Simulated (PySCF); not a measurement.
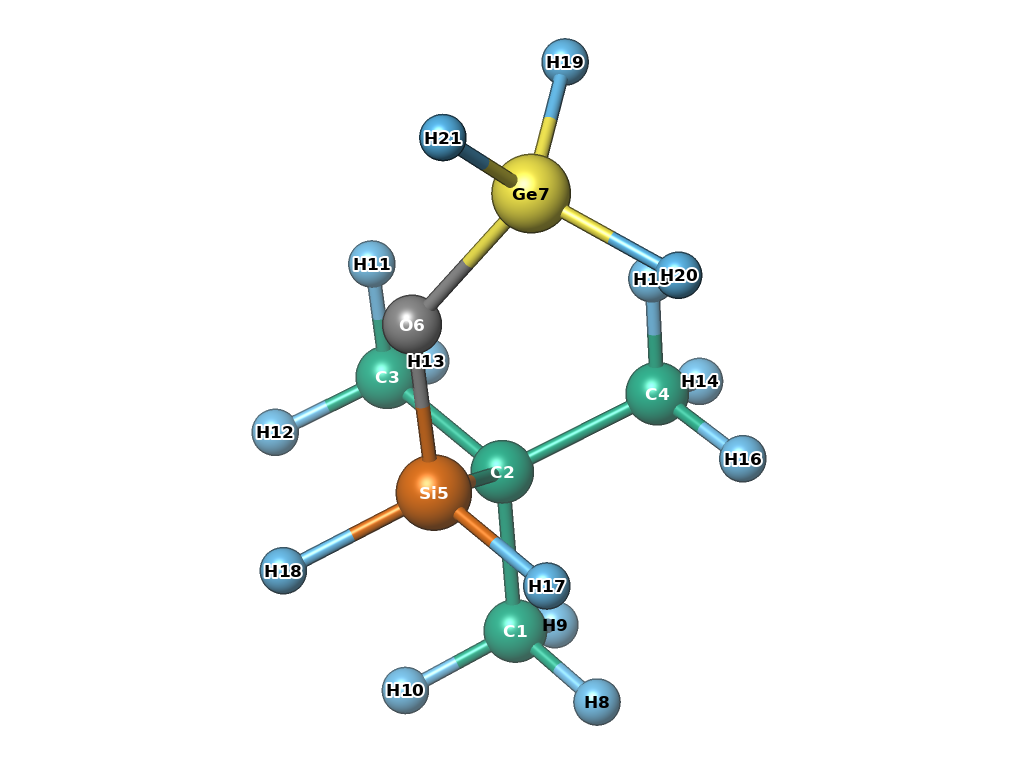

C2 lies behind Si5. The molecule seen a little off the Si5–C2 bond, Si5 in front. Distant atoms are faded towards the background colour. Computed geometry: PBE0-D3(BJ)/def2-SVP optimisation. No frequency run is at hand to confirm it as a minimum.

> What is the torsion angle O6–Si5–C2–C1? The sign is positive where the front bond must turn clockwise to cover the back bond.

−179°, antiperiplanar (anti). The bonds about Si5–C2 are staggered.

Run time: the PBE0-D3(BJ)/def2-SVP geometry optimisation behind this (21 atoms in its input) took 6.8 min of wall time on one thread (processor not recorded).
